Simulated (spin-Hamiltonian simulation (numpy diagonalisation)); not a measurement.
# Powder EPR of trapped hydrogen at 9.4 GHz

A spin Hamiltonian for a trapped hydrogen atom, solved numerically at 9.4 GHz and averaged over a powder, gives this EPR spectrum. It is a simulation with set parameters, not a fit to a sample.

| parameter | value |
| --- | --- |
| electron spin S | 1/2 |
| g along x, y, z | 2.0027, 2.0027, 2.0027 |
| A(¹H) along x, y, z (MHz) | 1307, 1308, 1309 |
| isotopes | natural |
| microwave frequency (GHz) | 9.4 |
| line width, peak to peak (mT) | 0.29 |

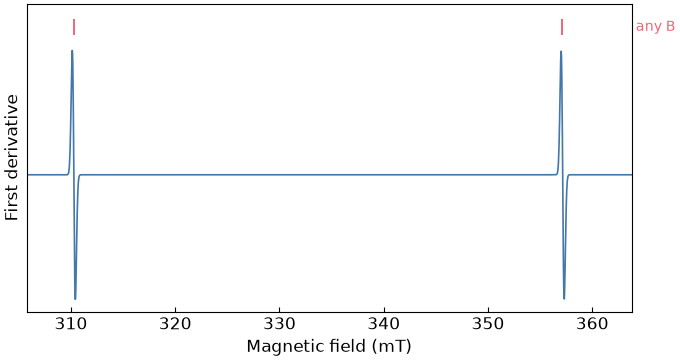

The marks above the curve show the computed positions, which hardly depend on the direction of the field, the nucleus included. There are two lines because the ¹H nucleus, with spin 1/2, has 2I + 1 = 2 orientations. The outermost centres lie at 310.3 and 357.2 mT, 46.89 mT a step, so A = g μ_B ΔB / h = 1314 MHz in size. The value put in is 1307 MHz; the formula is exact only for couplings that are small beside the microwave quantum.
